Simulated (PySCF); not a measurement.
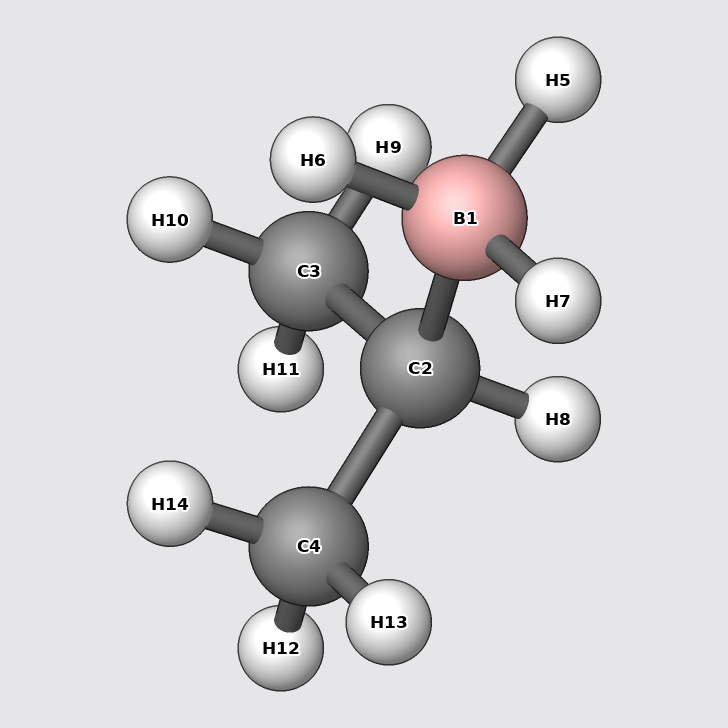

The thickness of each stick grows with its Mayer bond order. The species has charge −1 and is a spin singlet. The computed structure is the end point of a GFN2-xTB optimisation. No frequency run is at hand to confirm it as a minimum. Method: PBE0/pcSseg-1 (PySCF 2.14.0).

List the Mayer bond orders of B1–C2, B1–H6, B1–H5, C2–C3, C2–H8, C3–H11, C3–H9, C3–H10 (one bond of each equivalent set).

```tsv
bond	Mayer order	length (Å)
B1–C2	0.87	1.659
B1–H6	0.94	1.225
B1–H5	0.95	1.226
C2–C3	1.03	1.527
C2–H8	0.95	1.102
C3–H11	0.97	1.101
C3–H9	0.98	1.089
C3–H10	0.97	1.090
```

The geometry is semi-empirical. Around B such bond lengths and angles can be off by a tenth of an ångström or more and by several degrees, and values that hang on the shape move with them.

The PBE0/pcSseg-1 NMR shielding run behind this (14 atoms in its input) needed 13 s of wall time on one thread of Intel Xeon Platinum 8375C, with a peak memory of 0.51 GiB. The host was shared, so the time is rough.
